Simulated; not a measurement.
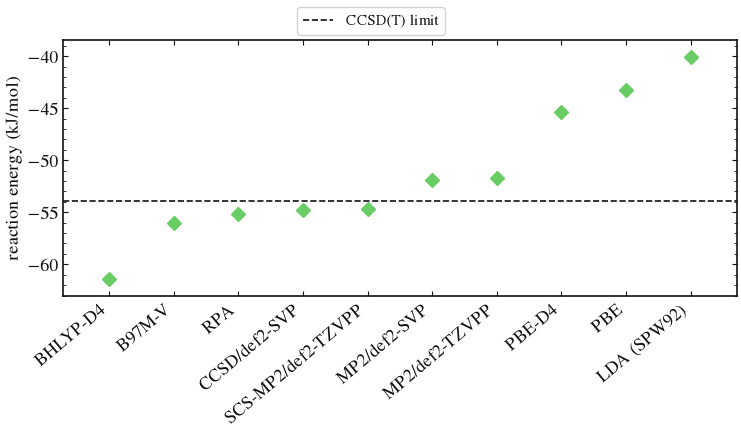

Electronic reaction energy of CH₆ClNSi (CN[SiH2]Cl) + SiH₃O₂F (O[SiH](O)F) → Si₂H₄O₂ClF (O[SiH](F)O[SiH2]Cl) + CH₅N (CN) (SMILES in brackets) at several levels (functionals in def2-TZVPP unless a basis is named), isolated molecules at PBE0-D4 triple-zeta geometries, minima by their frequencies, no zero-point or thermal terms. The line is frozen-core CCSD(T) at the basis limit (MP2 extrapolated from triple and quadruple zeta, plus CCSD(T) less MP2 in a smaller set). RPA holds a correlation term that converges slowly with the basis, so part of the distance to the limit is basis error. No dispersion term is added to PBE. The distance of CCSD/def2-SVP, SCS-MP2/def2-TZVPP, MP2/def2-SVP and MP2/def2-TZVPP to the limit includes basis error.

Which level comes closest to the line (CCSD(T) limit), and which misses most?

Answer. Closest SCS-MP2/def2-TZVPP (−54.6 kJ/mol), against −53.9 kJ/mol; farthest LDA (SPW92) (−40.1 kJ/mol).

What range do the values span, the line included?

Answer. From −61.4 kJ/mol (BHLYP-D4) to −40.1 kJ/mol (LDA (SPW92)).

Note: one conformer of each flexible molecule.
